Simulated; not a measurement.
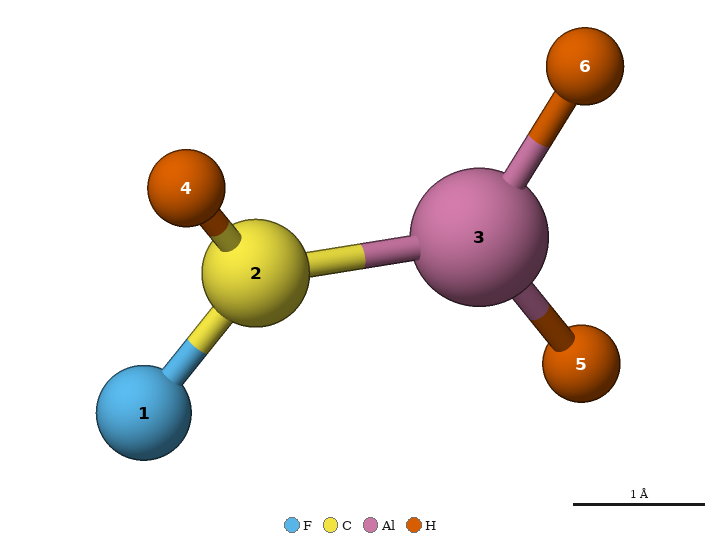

Numbered structure. State: charge −1, singlet. The computed structure is the end point of a PBE0-D4/def2-TZVPD optimisation. No frequency run is at hand to confirm it as a minimum.

Q: What is the geometry at Al3?

A: Al3 has 3 neighbours (C2 at 1.85, H5 at 1.62, H6 at 1.62 Å); the arrangement is trigonal planar.

Q: How are the neighbours of atom 2 arranged?

A: C2 has 3 neighbours (F1 at 1.41, Al3 at 1.85, H4 at 1.09 Å); the arrangement is trigonal planar.

Timing: the PBE0-D4/def2-TZVPD relaxation behind this (6 atoms in its input) took 23 s of wall time on 2 threads of Arm Neoverse V2. The host was shared, and the program was a development build.
